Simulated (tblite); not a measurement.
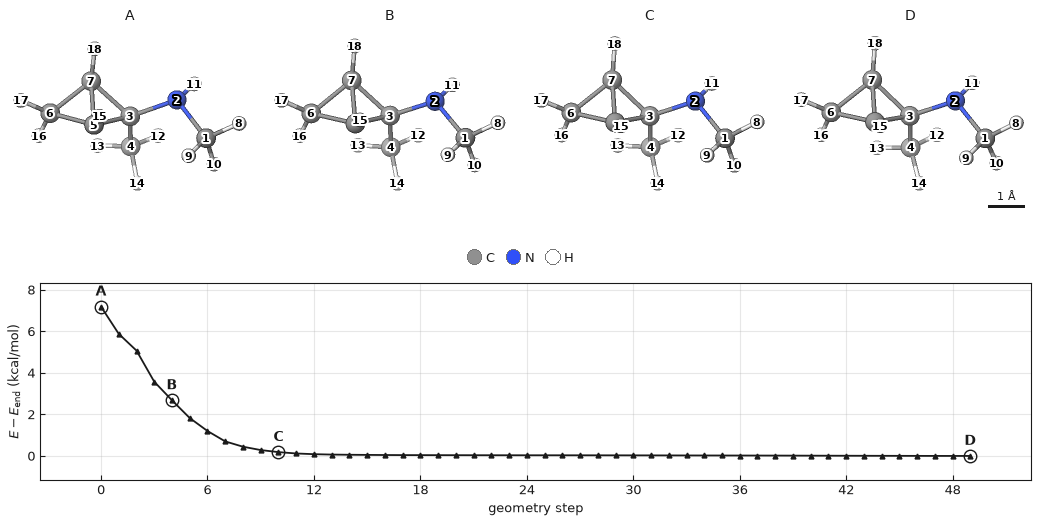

Frames of a relaxation of C₆H₁₁N, marked on the history of the run. The picture is a ball-and-stick view, seen from a free direction.

Computed with GFN2-xTB geometry optimisation, gas phase in tblite 0.8.0. 

Q: Describe the path.

A: After 49 geometry steps the energy has fallen by 7.19 kcal/mol. The atom that moves furthest after the best rigid fit is H18 (0.32 Å). By element the largest moves are H 0.32 Å, C 0.10 Å, N 0.06 Å. Some distances before and after: C5–C7 1.547 → 1.497 Å, N2–C3 1.483 → 1.445 Å, C1–N2 1.474 → 1.450 Å, C4–H14 1.106 → 1.089 Å. Among the angles between lasting bonds that change: C5–C7–H18 113.2° → 132.6°, C7–C5–H15 113.0° → 132.3°, C6–C7–H18 123.0° → 130.7°. Cost: 0.26 s on 1 thread of Arm Neoverse V1, on a shared host. From step 0 to 4: H18 moves most (0.12 Å), energy −4.51 kcal/mol. From step 4 to 10: H atoms move most (0.17 Å), energy −2.49 kcal/mol. From step 10 to 49: H9 moves most (0.12 Å), energy −0.18 kcal/mol.

| step | E − E(0), kcal/mol |
| --- | --- |
| 0 | 0.00 |
| 1 | -1.31 |
| 2 | -2.12 |
| 3 | -3.61 |
| 4 | -4.51 |
| 5 | -5.36 |
| 6 | -5.99 |
| 7 | -6.49 |
| 8 | -6.74 |
| 9 | -6.91 |
| 10 | -7.00 |
| 12 | -7.10 |
| 14 | -7.13 |
| 16 | -7.14 |
| 18 | -7.15 |
| 20 | -7.15 |
| 22 | -7.15 |
| 24 | -7.16 |
| 26 | -7.16 |
| 28 | -7.16 |
| 31 | -7.16 |
| 33 | -7.16 |
| 35 | -7.17 |
| 37 | -7.17 |
| 39 | -7.17 |
| 41 | -7.18 |
| 43 | -7.18 |
| 45 | -7.18 |
| 47 | -7.19 |
| 49 | -7.19 |
